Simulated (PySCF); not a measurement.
Geometry relaxation of C9H12MoO3 (part 1 of 2)

- system: C9H12MoO3 (fac-Mo(C2H4)3(CO)3)
- method: PBE0-D3(BJ)/def2-SVP geometry optimisation, gas phase (PySCF 2.14.0)

Figures and captions count atoms from 1; PySCF's output counts them from 0.

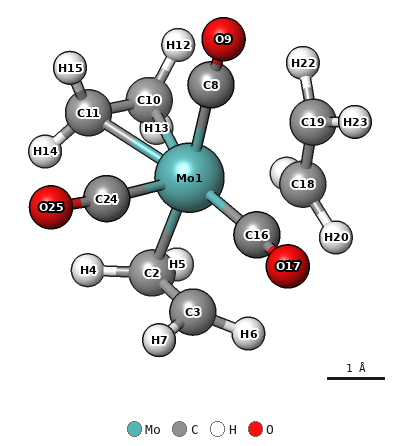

Figure 1. The structure as given in the input (ball-and-stick view, seen at a tilt; atoms are numbered from 1 in the order of the input). Sticks mark near contacts.

Results in brief

| quantity | value |
| --- | --- |
| outcome | converged |
| total energy | −643.000146 hartree |
| dipole moment | 3.33 D |
| point group | C3 |
| hardware | 2 CPU threads, shared host |
| wall time | 4.4 min (CPU time 10 min) |
| peak memory | 1.7 GiB |

Remarks

The run takes a singlet; with an open-shell metal another spin state may lie lower.

The input
```
{"job": {"xc": "PBE0", "basis": "def2-SVP", "d3": "d3bj", "grid": 1, "maxiter": 40, "shake": 0.03, "kind": "geom"}, "charge": 0, "multiplicity": 1}
Mo    -0.229640    -0.377240    -0.283330
C      0.202490    -0.400500     2.009320
C     -1.202180    -0.485460     1.923140
H      0.896630    -1.276260     2.207650
H      0.665830     0.516870     2.323730
H     -1.773210     0.386370     2.202340
H     -1.596800    -1.449180     2.059440
C     -0.231110    -0.336980    -2.247800
O     -0.364290    -0.384380    -3.313400
C      2.002780     0.240330    -0.360070
C      1.940940    -1.124670    -0.433760
H      2.222350     0.816400    -1.275260
H      2.258650     0.752770     0.497470
H      2.188660    -1.709640     0.420710
H      2.073250    -1.645380    -1.416520
C     -2.228730    -0.279460    -0.329340
O     -3.358270    -0.390990    -0.407180
C     -0.450040     2.026050     0.231320
C     -0.500730     1.917840    -1.141600
H     -1.403900     2.217220     0.793800
H      0.440440     2.365230     0.651860
H      0.382730     2.155310    -1.783730
H     -1.432680     2.070530    -1.710080
C     -0.325040    -2.227800    -0.299870
O     -0.288090    -3.413230    -0.348250
```

The first line tells a small driver script what to run in PySCF; the rest is the geometry in Å.

Run as:
```bash
OMP_NUM_THREADS=2 python <driver script> task.json out
```

What the program printed
```
step   0  E = -642.95182871  max force = 0.212412
step   1  E = -642.99340055  max force = 0.053104
step   2  E = -642.99803417  max force = 0.010734
step   3  E = -642.99919336  max force = 0.007764
step   4  E = -642.99967426  max force = 0.009670
step   5  E = -642.99997644  max force = 0.004612
step   6  E = -643.00008795  max force = 0.001579
step   7  E = -643.00011788  max force = 0.001430
step   8  E = -643.00013522  max force = 0.000921
step   9  E = -643.00014586  max force = 0.000448
optimisation converged
```

Trajectory as extended XYZ (Å, eV, eV/Å), 10 frames, from step=0 to step=9
```
25
Properties=species:S:1:pos:R:3:forces:R:3 step=0 energy=-17495.61040
Mo   -0.2296   -0.3772   -0.2833   -1.2673   5.1324   1.6947
C     0.2025   -0.4005    2.0093    0.3358  -1.1911   0.1850
C    -1.2022   -0.4855    1.9231    2.7327   0.6337   0.1159
H     0.8966   -1.2763    2.2077   -1.1812   0.6367  -0.2354
H     0.6658    0.5169    2.3237    0.1796   0.7796   0.0433
H    -1.7732    0.3864    2.2023   -0.4889   0.2440  -0.0527
H    -1.5968   -1.4492    2.0594   -1.1350  -1.3840   0.0915
C    -0.2311   -0.3370   -2.2478    1.0982  -0.4432   9.6230
O    -0.3643   -0.3844   -3.3134   -1.1562  -0.2159 -10.9227
C     2.0028    0.2403   -0.3601   -0.2522  -0.0922  -2.6839
C     1.9409   -1.1247   -0.4338    0.6590  -1.0102  -1.4871
H     2.2224    0.8164   -1.2753   -0.2861  -0.1690   0.1214
H     2.2586    0.7528    0.4975    0.5373   1.0346   2.3613
H     2.1887   -1.7096    0.4207    0.1567  -0.7281   0.8203
H     2.0732   -1.6454   -1.4165   -0.0276   0.3840   0.8026
C    -2.2287   -0.2795   -0.3293    1.0445  -0.9027  -0.4525
O    -3.3583   -0.3910   -0.4072   -1.2996   0.2926   0.0541
C    -0.4500    2.0261    0.2313   -2.3893  -0.1774  -0.8512
C    -0.5007    1.9178   -1.1416    0.3669   0.8528  -0.7948
H    -1.4039    2.2172    0.7938    0.8898  -0.3301  -0.3765
H     0.4404    2.3652    0.6519    1.7548   0.3960   1.1476
H     0.3827    2.1553   -1.7837   -0.4134  -0.2548   0.6584
H    -1.4327    2.0705   -1.7101    0.0061  -0.4380   0.3052
C    -0.3250   -2.2278   -0.2999    0.5771  -5.7695  -0.3509
O    -0.2881   -3.4132   -0.3483   -0.4415   2.7199   0.1831
25
Properties=species:S:1:pos:R:3:forces:R:3 step=1 energy=-17496.74163
Mo   -0.2569   -0.3551   -0.3023   -0.9841   0.9531  -0.4475
C     0.2462   -0.3449    1.9851    0.0669  -0.0336   0.1969
C    -1.1385   -0.4657    1.9426    0.7056  -0.2059   0.1941
H     0.8634   -1.2232    2.1853   -0.0202  -0.1220  -0.0591
H     0.7207    0.6032    2.2631   -0.1355  -0.0338  -0.0947
H    -1.7471    0.4016    2.2049   -0.2421  -0.0922  -0.1727
H    -1.5655   -1.4631    2.0871   -0.2422   0.1608  -0.0484
C    -0.2818   -0.3880   -2.3470    0.3346  -0.2211   2.7307
O    -0.3979   -0.4311   -3.4704   -0.1680   0.0014  -2.0834
C     2.0098    0.2593   -0.3406    0.0662   0.0123  -0.1983
C     1.9883   -1.1275   -0.4023    0.2951  -0.0246   0.0784
H     2.2101    0.8366   -1.2502   -0.1076  -0.0678  -0.0177
H     2.2443    0.7916    0.5863   -0.0429  -0.1582   0.0146
H     2.2136   -1.7389    0.4770   -0.0776   0.0652  -0.0031
H     2.1532   -1.6388   -1.3521   -0.0262  -0.0033  -0.0984
C    -2.2726   -0.3097   -0.3985    0.5390  -0.4245  -0.1163
O    -3.4149   -0.3716   -0.4778   -0.1864   0.1679   0.0301
C    -0.4493    2.0342    0.2523    0.0720  -0.0340  -0.2399
C    -0.5248    1.9606   -1.1203    0.1677   0.2933  -0.2194
H    -1.3619    2.1832    0.8304   -0.0324  -0.1088   0.1394
H     0.4934    2.3328    0.7207   -0.0910  -0.1282   0.0587
H     0.3498    2.1972   -1.7317    0.0829  -0.1034   0.0305
H    -1.4679    2.0736   -1.6663   -0.0692  -0.2062   0.1777
C    -0.3472   -2.3459   -0.3324    0.1775  -0.8754   0.1529
O    -0.3764   -3.5066   -0.3723   -0.0821   1.1889  -0.0051
25
Properties=species:S:1:pos:R:3:forces:R:3 step=2 energy=-17496.86772
Mo   -0.2611   -0.3320   -0.2920   -0.4353   0.5156  -0.1959
C     0.2311   -0.3616    2.0020    0.0580   0.0590   0.1866
C    -1.1485   -0.4813    1.9421    0.2069  -0.2664   0.1647
H     0.8346   -1.2514    2.1875    0.0531  -0.0825  -0.0173
H     0.6988    0.5859    2.2873   -0.0572  -0.0255  -0.0674
H    -1.8023    0.3646    2.1699   -0.0101  -0.0288  -0.0714
H    -1.5938   -1.4772    2.0557   -0.0934   0.1711  -0.0277
C    -0.2581   -0.3807   -2.3006   -0.0107  -0.2041   0.5520
O    -0.3475   -0.4130   -3.4429    0.0466   0.0092  -0.3406
C     2.0067    0.2856   -0.3794    0.1566  -0.0890   0.0888
C     2.0060   -1.1015   -0.4267    0.2115   0.0832   0.0674
H     2.1704    0.8511   -1.3013   -0.0433  -0.0042  -0.0094
H     2.2520    0.8216    0.5470   -0.0683  -0.1549  -0.1220
H     2.2407   -1.7102    0.4533   -0.0658   0.1154  -0.0240
H     2.1546   -1.6137   -1.3792   -0.0578  -0.0359  -0.0703
C    -2.2536   -0.3143   -0.3714    0.1166  -0.1592  -0.1789
O    -3.4004   -0.3479   -0.4306   -0.0983   0.0635   0.0139
C    -0.4436    2.0246    0.2397    0.2950  -0.0480   0.0486
C    -0.5072    1.9528   -1.1336   -0.0135   0.1384  -0.1139
H    -1.3471    2.1505    0.8375   -0.0840  -0.0169   0.0121
H     0.5010    2.3013    0.7229   -0.1603  -0.0609  -0.0207
H     0.3716    2.1651   -1.7456    0.0440   0.0173   0.0199
H    -1.4568    2.0312   -1.6697   -0.0527  -0.0709   0.0650
C    -0.3496   -2.3197   -0.2869    0.1330   0.3301   0.0540
O    -0.4076   -3.4658   -0.3142   -0.0709  -0.2555  -0.0135
25
Properties=species:S:1:pos:R:3:forces:R:3 step=3 energy=-17496.89926
Mo   -0.2685   -0.3181   -0.3009   -0.1657   0.1493   0.0406
C     0.2530   -0.3599    2.0053   -0.0826  -0.0448   0.1651
C    -1.1249   -0.4789    1.9552    0.0801  -0.2114   0.1227
H     0.8596   -1.2538    2.1770    0.0035   0.0252  -0.0263
H     0.7182    0.5907    2.2762    0.0001   0.0091  -0.0398
H    -1.7910    0.3612    2.1661    0.0665   0.0462  -0.0325
H    -1.5869   -1.4650    2.0643   -0.0245   0.0406  -0.0339
C    -0.2593   -0.3945   -2.2861    0.0048  -0.0500  -0.3992
O    -0.3236   -0.4329   -3.4369    0.0626  -0.0325   0.3180
C     2.0166    0.2797   -0.3800    0.1059   0.0090  -0.0196
C     2.0131   -1.1029   -0.4261    0.1244   0.0298  -0.0475
H     2.1767    0.8444   -1.3022   -0.0267   0.0327  -0.0060
H     2.2560    0.8052    0.5496   -0.0321  -0.0453  -0.0545
H     2.2332   -1.6992    0.4631   -0.0342   0.0150  -0.0073
H     2.1527   -1.6227   -1.3784   -0.0515  -0.0053   0.0226
C    -2.2539   -0.3068   -0.4027   -0.1051  -0.0454  -0.0299
O    -3.4024   -0.3157   -0.4672    0.0553   0.0009  -0.0249
C    -0.4589    2.0139    0.2419    0.0642  -0.0264   0.0458
C    -0.5278    1.9652   -1.1331    0.0319   0.0453   0.0051
H    -1.3681    2.1158    0.8399   -0.0016   0.0101  -0.0236
H     0.4776    2.2818    0.7381   -0.0477   0.0169  -0.0199
H     0.3478    2.1895   -1.7458    0.0059   0.0148  -0.0090
H    -1.4878    2.0201   -1.6530   -0.0032   0.0012   0.0083
C    -0.3440   -2.3043   -0.2847   -0.0131   0.3554   0.0543
O    -0.4173   -3.4490   -0.3090   -0.0172  -0.3404  -0.0085
25
Properties=species:S:1:pos:R:3:forces:R:3 step=4 energy=-17496.91235
Mo   -0.2755   -0.3149   -0.3001   -0.1366   0.0264   0.0802
C     0.2483   -0.3720    2.0271   -0.0250  -0.0889   0.0637
C    -1.1253   -0.4975    1.9728   -0.0139  -0.0680   0.0665
H     0.8595   -1.2646    2.1889    0.0211   0.0365  -0.0311
H     0.7086    0.5817    2.2920    0.0173   0.0265  -0.0248
H    -1.7921    0.3438    2.1742    0.0528   0.0638  -0.0175
H    -1.5962   -1.4789    2.0702    0.0038  -0.0268  -0.0250
C    -0.2507   -0.4078   -2.2813   -0.0120  -0.0253  -0.4973
O    -0.2873   -0.4612   -3.4341    0.0442  -0.0266   0.4318
C     2.0167    0.2971   -0.4026    0.0710  -0.0612  -0.0743
C     2.0235   -1.0838   -0.4441    0.0534   0.0542  -0.0761
H     2.1551    0.8637   -1.3274   -0.0173   0.0185   0.0165
H     2.2558    0.8222    0.5236   -0.0086   0.0237   0.0368
H     2.2472   -1.6742    0.4464   -0.0142  -0.0182   0.0248
H     2.1467   -1.6079   -1.3964   -0.0371  -0.0114   0.0328
C    -2.2619   -0.3192   -0.4039   -0.0231   0.0872  -0.0288
O    -3.4105   -0.3250   -0.4729    0.0468  -0.0431  -0.0246
C    -0.4502    2.0145    0.2410   -0.0477  -0.0356   0.0308
C    -0.5181    1.9749   -1.1346    0.0055  -0.0183   0.0493
H    -1.3615    2.1161    0.8365    0.0064   0.0129  -0.0250
H     0.4829    2.2769    0.7411    0.0278   0.0417   0.0149
H     0.3592    2.1976   -1.7466   -0.0270   0.0068  -0.0093
H    -1.4809    2.0273   -1.6488    0.0089   0.0192  -0.0213
C    -0.3584   -2.2992   -0.2671   -0.0060   0.0382  -0.0068
O    -0.4447   -3.4459   -0.2835    0.0095  -0.0323   0.0137
25
Properties=species:S:1:pos:R:3:forces:R:3 step=5 energy=-17496.92057
Mo   -0.2818   -0.3112   -0.3014   -0.0433   0.0356   0.0643
C     0.2571   -0.3802    2.0363    0.0106  -0.0411  -0.0115
C    -1.1144   -0.5067    1.9876   -0.0478   0.0051   0.0313
H     0.8794   -1.2670    2.1817    0.0071   0.0074  -0.0145
H     0.7162    0.5776    2.2892    0.0129   0.0133  -0.0114
H    -1.7724    0.3431    2.1841    0.0315   0.0255  -0.0045
H    -1.5925   -1.4847    2.0786    0.0122  -0.0363  -0.0161
C    -0.2454   -0.4196   -2.2829    0.0185  -0.0196  -0.2372
O    -0.2567   -0.4959   -3.4331    0.0088  -0.0112   0.2353
C     2.0224    0.2987   -0.4133    0.0168  -0.0366  -0.0641
C     2.0265   -1.0805   -0.4532   -0.0023   0.0413  -0.0474
H     2.1489    0.8704   -1.3365   -0.0069   0.0040   0.0082
H     2.2592    0.8221    0.5136    0.0033   0.0434   0.0547
H     2.2440   -1.6693    0.4398    0.0073  -0.0197   0.0125
H     2.1324   -1.6105   -1.4032   -0.0039  -0.0156   0.0080
C    -2.2649   -0.3144   -0.4169    0.0239   0.0564  -0.0042
O    -3.4121   -0.3225   -0.5011   -0.0159  -0.0330  -0.0224
C    -0.4607    2.0163    0.2482   -0.0633  -0.0229  -0.0101
C    -0.5287    1.9852   -1.1278   -0.0053  -0.0445   0.0537
H    -1.3759    2.1132    0.8380    0.0088   0.0091  -0.0002
H     0.4682    2.2853    0.7519    0.0479   0.0297   0.0197
H     0.3444    2.2143   -1.7428   -0.0100   0.0013  -0.0038
H    -1.4939    2.0343   -1.6377    0.0117   0.0182  -0.0321
C    -0.3611   -2.2931   -0.2596   -0.0505  -0.1032  -0.0284
O    -0.4481   -3.4413   -0.2687    0.0281   0.0935   0.0200
```

Hardware: 2 threads of Intel Xeon 6975P-C. The machine was shared with other jobs.
